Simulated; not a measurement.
# C2H5BFGa: what the fields show

```xyz
10

C    -1.5234   -0.9155    0.6152
C    -2.4716    0.0470    0.6738
B    -0.4024   -1.0036   -0.5051
F    -0.5826    0.1553   -1.4241
Ga    0.1780    1.2313    0.3119
H    -0.1912   -2.0488   -1.0814
H    -1.4605   -1.6121    1.4638
H    -3.1782    0.1362    1.5059
H    -2.6194    0.7397   -0.1626
H     0.7105   -0.7131    0.1021
```

Geometry: B3LYP-D3(BJ)/def2-SVP.

Method: isolated molecule in a Gaussian basis; Kohn-Sham density functional theory, functional PBE0.

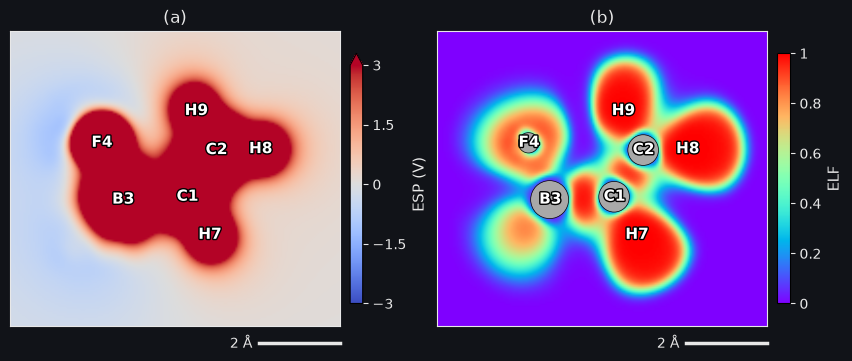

Figure 1. (a) molecular electrostatic potential; (b) electron localisation function on the plane of atoms C1, B3 and F4. Grey discs cover the atomic cores in the ELF map.

Q: Interpret the plot.

A:
- The plane passes through C, B, F and H nuclei.
- C–C (1.35 Å): the ELF peaks at about 0.95 between the atoms; localised, covalent bonding.
- B–F (1.49 Å): the ELF peaks at about 0.85 between the atoms; a shared but strongly polarised pair.
- C–B (1.59 Å): the ELF peaks at about 1 between the atoms; a covalent bond.
- C–H (1.10 Å): the ELF climbs to about 1 towards the hydrogen, as it does in any bond to H: a covalent bond by its length.
- The ELF also peaks beside F4, away from the bonds: lone-pair regions.
- In this plane, outside the dense part of the molecule, the potential is most negative (−1.1 V) near F4.

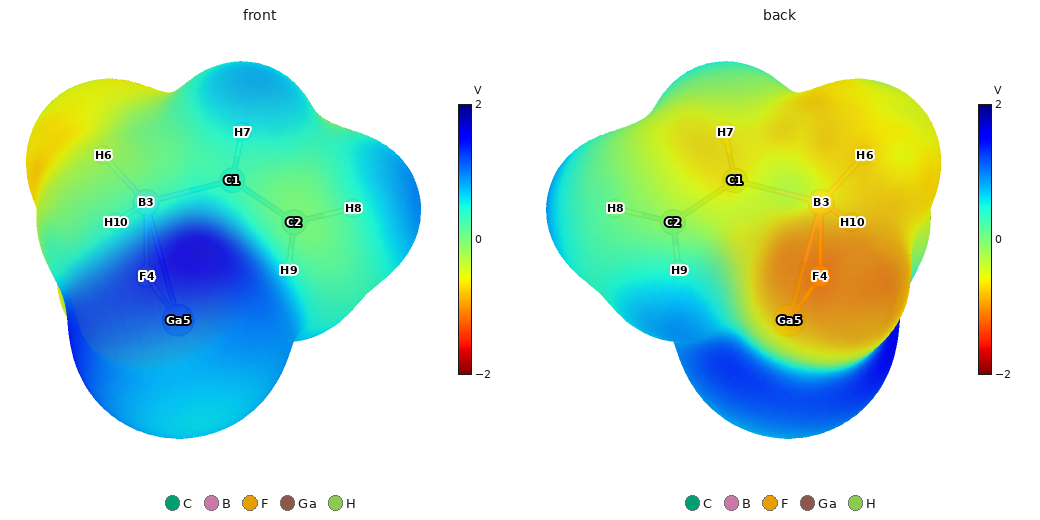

Figure 2. The electrostatic potential painted on the density surface at 0.002 e/bohr³, seen from the front and from behind; the colour scale runs from red (negative) to blue (positive).

Q: Describe the electrostatic potential map.

A: The most negative region (about −1.1 V) lies over F4, the most positive (about +1.5 V) over Ga5.

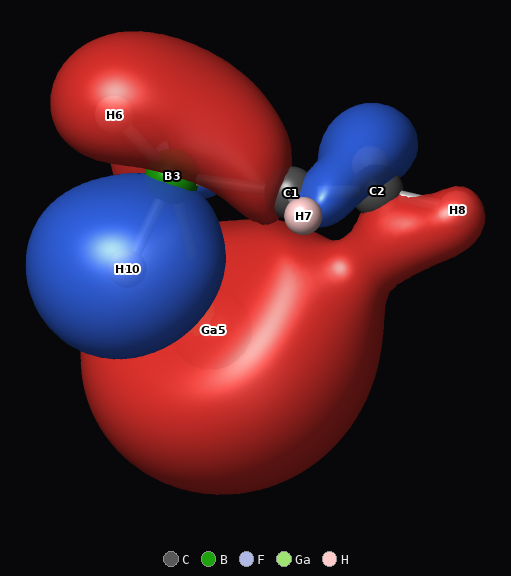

Figure 3. The HOMO−1 at ±0.06 Å⁻³ᐟ² (red and blue are the two phases), seen from one side.

Q: Describe this orbital and give its energy.

A: Its weight (Hirshfeld) is mainly on Ga5 (about 50 %), B3 (about 15 %) and H10 (about 15 %). Its energy is −7.89 eV.

Run time: the run behind this (10 atoms in its input) needed 9.9 s (wall time) on 2 threads of Arm Neoverse V2. Launch command: `dft run input.yaml --threads 2 --pin off --max-ram 4350MiB --events-out events.jsonl --progress --plain --runs-dir runs`. The host was shared with other jobs. The program was a development build.
